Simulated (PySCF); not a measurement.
# C$_{2}$H$_{10}$N$_{2}$OSi: what the fields show

Input

```
{"job": {"kind": "uv", "xc": "PBE0", "basis": "def2-SVPD", "nstates": 8, "ntriplets": 3}, "charge": 0, "multiplicity": 1}
C      2.644214     0.029262    -0.173272
C      1.284064    -0.623105     0.030160
O      0.286673     0.352067     0.016917
Si    -1.283790     0.140836    -0.321184
N     -2.007905    -0.870730     0.888982
N     -1.885840     1.748714    -0.324147
H      2.826529     0.755112     0.614597
H      3.428422    -0.723143    -0.156017
H      2.664054     0.544720    -1.129850
H      1.259267    -1.150277     0.993723
H      1.102317    -1.361874    -0.760845
H     -1.457009    -0.387921    -1.680948
H     -3.007965    -0.986783     0.881741
H     -1.572945    -1.753486     1.105924
H     -1.407837     2.421852     0.251438
H     -2.879848     1.873701    -0.248629
```

Launched as:

```sh
OMP_NUM_THREADS=1 python probes_run.py task.json out
```

Geometry: GFN2-xTB.

The calculation used PySCF, PBE0/def2-SVPD, SCF density, gas phase.

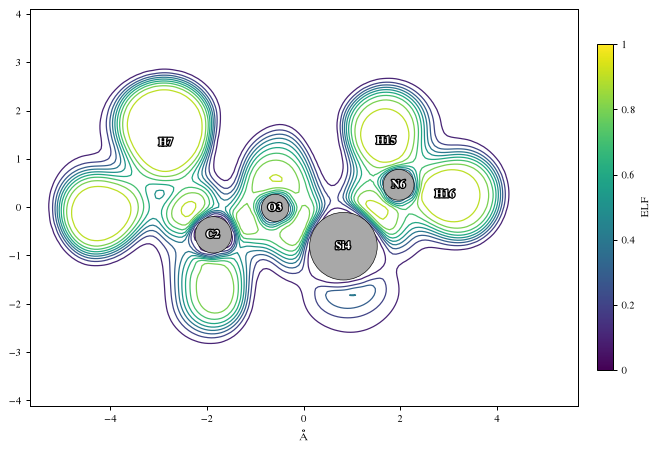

Figure 1. ELF on the plane of atoms C2, O3 and Si4. Grey discs cover the atomic cores.

**Interpret the plot.**

- Atoms in the plane: C, O, Si, N and H.
- C–O (1.39 Å): the ELF peaks at about 0.90 between the atoms (a shared but strongly polarised pair).
- Si–O (1.62 Å): the ELF peaks at about 0.90 between the atoms; a polar covalent bond.
- Si–N (1.72 Å): the ELF peaks at about 0.95 between the atoms (a shared but strongly polarised pair).
- N–H (1.00 Å): the ELF climbs to about 1 towards the hydrogen, as it does in any bond to H; a covalent bond by its length.
- The ELF also peaks beside O3, away from the bonds: lone-pair regions.

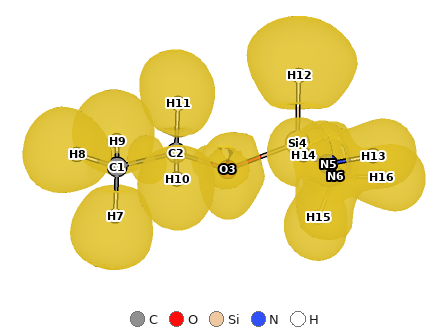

Figure 2. Isosurface of the ELF at 0.75 (yellow), seen from one side. Only the valence region is drawn (cores and ρ < 0.01 e/Å³ removed).

**Identify the bonds, lone pairs and shells in this picture.**

The ELF exceeds this value in one region between bonded C–C atoms (shared pairs), six regions around hydrogen nuclei, one region on O in which the atom's valence shell and bonds are merged and two joined regions spread over several atoms (H, N), in which their bonds and any lone pairs are merged. Profiles from the grid: C–C (1.52 Å): the ELF peaks at about 0.95 between the atoms; a shared electron pair.

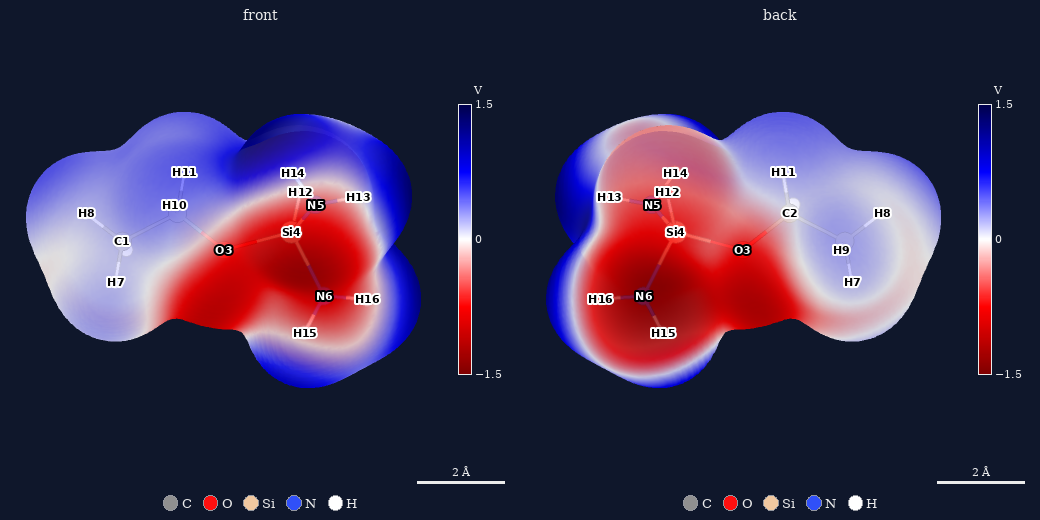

Figure 3. The molecular electrostatic potential painted on the density surface at 0.001 e/bohr³, seen from the front and from behind; red is negative and blue positive.

**Describe the electrostatic potential map.**

The most negative region (about −1.4 V) lies over N6, the most positive (about +1.3 V) over H13 and H14. N6 is a likely acceptor of a hydrogen bond.

Run time: the TDDFT PBE0/def2-SVPD run behind this (16 atoms in its input) took 35 s (wall time) on one thread of Arm Neoverse V1, with a peak memory of 0.83 GiB. The host was shared with other jobs.
